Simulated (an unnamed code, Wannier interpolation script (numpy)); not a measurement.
# Spin Hall response of 1T MoTe2 monolayer, part 2 of 2

How well does 1T MoTe2 monolayer turn a charge current into a spin current?

unnamed code; PBE, plane waves, spinors with spin–orbit coupling; Wannier interpolation.

So far. Step 5 (Topological invariants): The Z₂ index is 0: no edge states are protected by time reversal. But these bands overlap the next ones in energy by 0.06 eV, so the system conducts: the index belongs to the lowest 46 bands, and no quantised response follows. Step 6 (The Wannier set): The run wrote the overlaps, projections and energies for the next step.

## (7) Sums over the zone

Level of this step: Wannier interpolation of PBE plane-wave DFT on spinors with spin-orbit coupling, PAW potentials; rigid bands, intrinsic parts (Wannier interpolation script (numpy)).

Now the model is summed over the zone. Several meshes show the convergence; the finer ones use the symmetry of the state to skip equivalent points.

A script picks the subspace from the projections, lowers the spread by a short descent, and takes spin and orbital operators from the orthonormalised projections. Pairs of states closer than 0.02 eV are damped in the spin and orbital sums (the key broadening serves the optics alone). Meshes are rounded to multiples of the Wannier mesh, and the results are averaged over the point group, which imposes its zeros and equalities. The tops of the windows are set anew from the energies on the Wannier mesh. The cell holds 16.4 Å along the normal, vacuum included. Logs give S/cm of that cell; tables and results give the sheet's conductance, and components with a current or field along the normal have no meaning.

File berry.in:

```
seed = w
model = projections
fermi_energy = 3.25992
temperature = 100
threads = 4
electrons = 18
meshes = 55 55 1  115 115 1  175 175 1
reduce_mesh = true
outer_window = -10.17 12.83
frozen_window = -10.17 6.26
subspace_iterations = 15
spread_steps = 150
start = atomic
broadening = 0.2
bands_file = bands.tsv
path = 0 0 0  0.5 -0 -0  0.33333333 0.33333333 0  0 0 0
check_window = 1.5
```

Launch:

```sh
$ python berry.py berry.in
```

What it wrote:

```text
Wannier interpolation of Berry-phase quantities

 bands 78, functions 28, k-points 25 (5 5 1), neighbours 8
 states in the outer window: 44 to 48; frozen: 22 to 26
 subspace: Omega_I = 47.5419 A^2 after 15 iterations; least singular value of the projections 2.88e-01; spread descent 150 steps; share on the trial orbitals 0.9834
 total spread 56.9496 A^2
   n      centre (A)                     spread (A^2)
   1    0.0012    0.0001    8.1850     4.7116
   2    0.0012    0.0005    8.1850     4.7140
   3   -0.0001    0.0000    8.1849     1.6341
   4   -0.0002    0.0004    8.1848     1.6344
   5    0.0005    0.0000    8.1850     1.8041
   6    0.0005    0.0000    8.1849     1.8035
[...]
sums are averaged over 24 operations of the point group (12 with time reversal)
 Fermi level of the model for 18 electrons at 100 K: 3.2808 eV (+21 meV from the typed one)

 bands on the path within 1.5 eV of the Fermi level: miss against the run's own, r.m.s. 41.9 meV, largest 168 meV (634 levels)
 model ready after 3 s

 anomalous Hall conductivity at the Fermi level (S/cm)
   mesh            T = 0: yz          zx          xy    |  T: yz          zx          xy       seconds   points summed
   55   55    1          0.0         0.0         0.0  |         0.0         0.0         0.0       1.0      3025
  115  115    1          0.0         0.0         0.0  |         0.0         0.0         0.0       0.5      1400
  175  175    1          0.0         0.0         0.0  |         0.0         0.0         0.0       1.0      3000
 mesh 55 55 1: spin Hall z:xy x:yz y:zx    -353.3       2.2      37.1; orbital    -275.6     156.2    1189.1; Nernst   0.000   0.000   0.000
 mesh 115 115 1: spin Hall z:xy x:yz y:zx    -379.9       1.4      37.8; orbital    -244.3     156.9    1172.3; Nernst   0.000   0.000   0.000
 mesh 175 175 1: spin Hall z:xy x:yz y:zx    -380.0       1.4      37.7; orbital    -246.4     157.0    1174.0; Nernst   0.000   0.000   0.000
 largest part removed by the averaging on the shifted mesh 55 55 1 (noise of model and mesh): ahc 3, shc 14, ohc 136

 at the Fermi level, T = 100 K: states below 18.000, density of states 1.289 /eV a cell
[...]
plasma energies xx yy zz (eV):    0.961    0.961    0.000
[...]
spin Hall conductivity ((hbar/e) S/cm); rows current, columns field
   x       -21.6        0.0        0.0
             0.0       21.6        1.4
             0.0      -37.7        0.0
   y         0.0       21.6       -1.4
            21.6        0.0        0.0
            37.7        0.0        0.0
   z         0.0     -380.0        0.0
           380.0        0.0        0.0
             0.0        0.0        0.0
 orbital (atom-centred) Hall conductivity ((hbar/e) S/cm); rows current, columns field
   x       159.5        0.0        0.0
             0.0     -159.5      157.0
             0.0    -1174.0        0.0
   y         0.0     -159.5     -157.0
          -159.5        0.0        0.0
          1174.0        0.0        0.0
   z         0.0     -246.4        0.0
           246.4        0.0        0.0
             0.0        0.0        0.0
[...]
done after 6 s
```

Elapsed: 6.1 s, on 4 threads of Arm Neoverse V2, shared host; peak memory 0.16 GiB; 14 s of CPU time.

Counting electrons on the dense mesh moves the Fermi energy by +21 meV from the typed one; the mesh and smearing of the self-consistent run and the miss of the model all enter. All sums of the script use the moved value.

The model follows the run's bands within 1.5 eV of the Fermi energy to 42 meV r.m.s. and 168 meV at worst, inside the 50 and 400 meV that were set as limits.

Wannier model against the run's bands. Electronic bands along the path, in eV, zero at the Fermi level of the self-consistent run; # counts the bands kept:

```tsv
point	#11	#12	#13	#14	#15	#16	#17	#18
Γ	-0.79	-0.79	-0.79	-0.79	0.96	0.96	1.76	1.76
M	-1.92	-1.91	-0.61	-0.61	0.61	0.61	0.81	0.81
K	-3.10	-3.10	0.07	0.08	0.21	0.22	0.64	0.65
Γ	-0.79	-0.79	-0.79	-0.79	0.96	0.96	1.76	1.76
```

The same for DFT:

```tsv
point	#11	#12	#13	#14	#15	#16	#17	#18
Γ	-0.79	-0.79	-0.79	-0.79	0.96	0.96	1.76	1.76
M	-1.93	-1.93	-0.66	-0.66	0.64	0.64	0.98	0.98
K	-3.10	-3.10	0.04	0.04	0.17	0.17	0.57	0.57
Γ	-0.79	-0.79	-0.79	-0.79	0.96	0.96	1.76	1.76
```

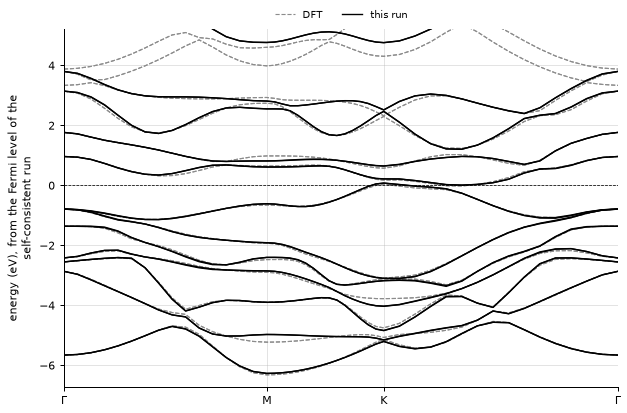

Electronic bands along the path; dashed: DFT.

On the meshes from coarse to fine the spin Hall component z:xy at 100 K reads -1.493, -1.605 and -1.606 (hbar/e) e²/h. The last step changes it by under 1 %, so at the Fermi energy the sum has settled for this model.

T = 100 K, mesh [175, 175, 1]. Table of spin Hall conductivity, z:xy by shift of the Fermi energy, zero at the neutral filling:

```tsv
shift of the Fermi energy (eV)	spin Hall conductivity, z:xy ((hbar/e) e²/h)
-1.4	-0.661
-1.2	-0.687
-1.0	-0.261
-0.8	-0.128
-0.6	-0.200
-0.4	-0.325
-0.2	-0.78
0.0	-1.61
0.2	-0.128
0.4	-0.447
0.6	-1.26
0.8	0.49
1.0	0.266
1.2	0.236
1.4	0.265
```

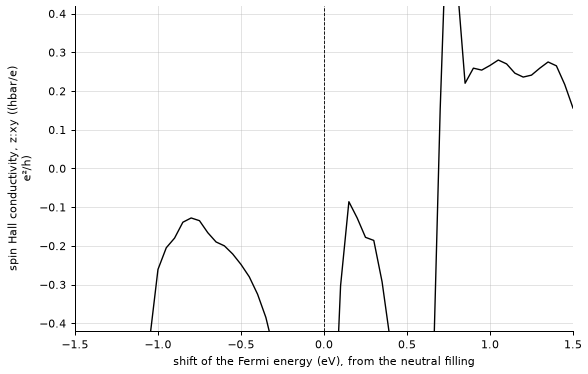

Spin Hall conductivity, z:xy against shift of the Fermi energy.

## (8) By hand

The log gives -380.0 (ħ/e) × S/cm for a cell 16.37 Å high. A sheet's conductance is that value times the height: -380.0 S/cm × 16.37×10⁻⁸ cm = -6.221×10⁻⁵ S. One quantum is e²/h = 3.874×10⁻⁵ S, so the sheet carries -1.606 (ħ/e) × e²/h, whatever the vacuum.

## (9) What came out

```
spin Hall conductivity z:xy (spin:current,field) at 100 K : -1.606 (hbar/e) e²/h
Wannier functions                                         : 28, miss along the path 42 meV r.m.s. near the Fermi energy
direct gap above the lowest 46 bands                      : open
Z₂ index of the sheet                                     : 0
```

The spin Hall conductivity z:xy is -1.61 (hbar/e) e²/h. Within ±1.0 eV this spin Hall component is largest in size, about -1.8, with the Fermi energy shifted by -0.05 eV, and it changes sign in that range; away from zero shift the mesh wasn't checked. The Z₂ index is 0: no edge states are protected by time reversal. But these bands overlap the next ones in energy by 0.06 eV, so the system conducts: the index belongs to the lowest 46 bands, and no quantised response follows. Only the intrinsic part is computed; wherever there are carriers, scattering adds side-jump and skew parts of either sign.

[Logs and program files are shortened in this print: banners, set-up blocks, solver, clock and traceback lines can be left out without a mark of their own.]

[Logs are printed without paths, hosts, clocks, repeated set-up lines and the standing remarks that a program may print on its own settings, such as how far it seeks lower states.]

[Hosts, paths, dates, database ids (printed as entryN), source tags and the programs' standing remarks are cut or masked in the printed files.]

[Where a cell is said to come from a database of computed structures, the database is the Materials Project.]

[Lattice constants of own cells that a recipe calls measured were typed without a cited source.]
